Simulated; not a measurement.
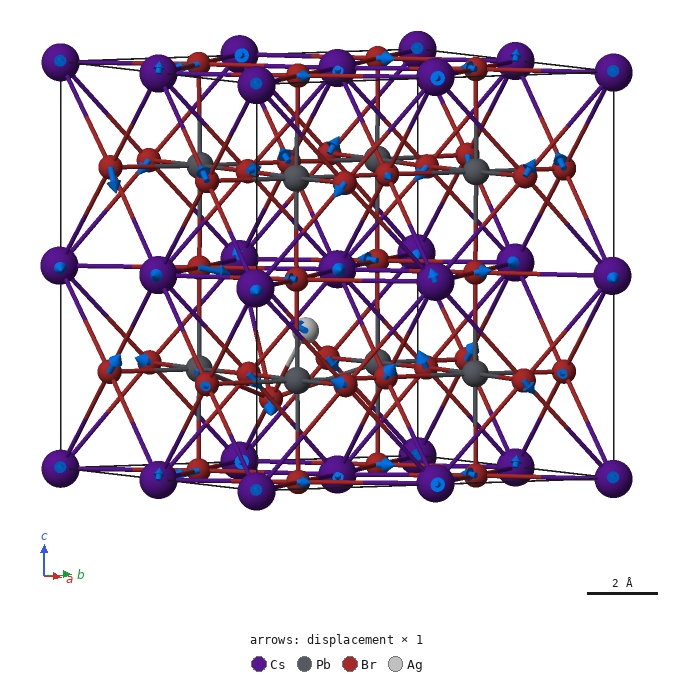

A relaxation of a defect cell of composition Cs₈Pb₈Br₂₄Ag. The starting structure is drawn; blue arrows show the displacements, at their true length.

A ball-and-stick model of the cell of the calculation, reduced to other axes, seen from a free direction. Lengths and directions refer to the drawn axes.

Computed with an electronic-structure code, DFT, PBEsol, PAW, plane waves.

The input:
```yaml
crystal:
  lattice:
    - [11.763330, 0.000000, 0.000000]
    - [0.000000, 11.763330, 0.000000]
    - [0.000000, 0.000000, 11.763330]
  atoms:
    - { symbol: Cs, position: [0.999743, 0.997998, 0.000088] }
    - { symbol: Cs, position: [0.000544, 0.002575, 0.499290] }
    - { symbol: Cs, position: [0.997692, 0.497723, 0.002261] }
    - { symbol: Cs, position: [0.998153, 0.498395, 0.498034] }
    - { symbol: Cs, position: [0.501203, 0.998549, 0.001184] }
    - { symbol: Cs, position: [0.500675, 0.996601, 0.499396] }
    - { symbol: Cs, position: [0.499497, 0.502455, 0.000677] }
    - { symbol: Cs, position: [0.501634, 0.501537, 0.500354] }
    - { symbol: Pb, position: [0.249224, 0.250150, 0.248653], spin: 0.25 }
    - { symbol: Pb, position: [0.252456, 0.249862, 0.750792], spin: 0.25 }
    - { symbol: Pb, position: [0.248801, 0.750269, 0.249416] }
    - { symbol: Pb, position: [0.252753, 0.750224, 0.747998] }
    - { symbol: Pb, position: [0.750748, 0.250879, 0.251307] }
    - { symbol: Pb, position: [0.749604, 0.249263, 0.748604] }
    - { symbol: Pb, position: [0.752464, 0.747916, 0.249107] }
    - { symbol: Pb, position: [0.747876, 0.747148, 0.750780] }
    - { symbol: Br, position: [0.248955, 0.250527, 0.999703] }
    - { symbol: Br, position: [0.163350, 0.164013, 0.500741], spin: 0.25 }
    - { symbol: Br, position: [0.251058, 0.753681, 0.998290] }
    - { symbol: Br, position: [0.253372, 0.751979, 0.500127] }
    - { symbol: Br, position: [0.750879, 0.248347, 0.002504] }
    - { symbol: Br, position: [0.750186, 0.249565, 0.501105] }
    - { symbol: Br, position: [0.750284, 0.748222, 0.001845] }
    - { symbol: Br, position: [0.749935, 0.748990, 0.497739] }
    - { symbol: Br, position: [0.999476, 0.248021, 0.251639] }
    - { symbol: Br, position: [0.997732, 0.251895, 0.749680] }
    - { symbol: Br, position: [0.998826, 0.750571, 0.247104] }
    - { symbol: Br, position: [0.998425, 0.749578, 0.752243] }
    - { symbol: Br, position: [0.497408, 0.251839, 0.249323] }
    - { symbol: Br, position: [0.501217, 0.251755, 0.748389] }
    - { symbol: Br, position: [0.500780, 0.746931, 0.248903] }
    - { symbol: Br, position: [0.501524, 0.750546, 0.751496] }
    - { symbol: Br, position: [0.249748, 0.999125, 0.249068] }
    - { symbol: Br, position: [0.250244, 0.000278, 0.750946] }
    - { symbol: Br, position: [0.250139, 0.500833, 0.250492] }
    - { symbol: Br, position: [0.250475, 0.499337, 0.749146] }
    - { symbol: Br, position: [0.753123, 0.000570, 0.250387] }
    - { symbol: Br, position: [0.751350, 0.999714, 0.747248] }
    - { symbol: Br, position: [0.749473, 0.499828, 0.249983] }
    - { symbol: Br, position: [0.750774, 0.497876, 0.751470] }
    - { symbol: Ag, position: [0.338923, 0.341232, 0.500286], spin: 0.25 }
  symmetry: { detect: false }
kpoints:
  mp_grid: { grid: [1, 1, 1], shift: [0.25, 0.25, 0.25] }
hamiltonian:
  xc: pbesol
magnetization:
  spin_polarized: true
scf:
  occupations: { method: fermi_dirac, width: 0.01 }
relax:
  f_tol: 0.03
  max_steps: 80
  escape_saddle: false
  adjacent_minimum: "off"
output:
  forces: true
  eigenvalues: true
  populations: true
```

Run as
```bash
dft run in.yaml --threads 8 --pin off --max-ram 118750MiB --runs-dir r --events-out ev --progress --plain --backend cuda --devices 0,
```

What did the optimiser do to the structure, and how much energy did it gain?

Answer. Br36 moves most: 1.00 Å roughly along [0 3 −1]. By element the largest moves are Br 1.00 Å, Ag 0.96 Å, Cs 0.64 Å, Pb 0.24 Å. The lattice vectors keep their values. Among the contacts that change: Cs2–Br34 4.170 → 5.356 Å, Cs7–Br36 4.164 → 5.300 Å, Cs8–Ag41 2.687 → 3.823 Å, Cs3–Br23 4.142 → 5.240 Å. New bonds form: Br36–Ag41 (3.62 → 2.65 Å). Bond angles that change, for instance: Cs2–Br18–Ag41 179.3° → 123.7°, Pb10–Br36–Pb12 179.0° → 141.5°, Cs6–Br18–Ag41 71.7° → 106.2°. Over 26 geometry steps the energy falls by 2.505 eV per cell of the calculation. Largest force component: 2.7 eV/Å at the start, 0.017 eV/Å at the end.

Time and hardware: the PBEsol relaxation behind this (41 atoms in its input) took 52 s (wall time) on one NVIDIA GB300 GPU, with 8 threads of Arm Neoverse V2. The host was shared, and the program was a development build.
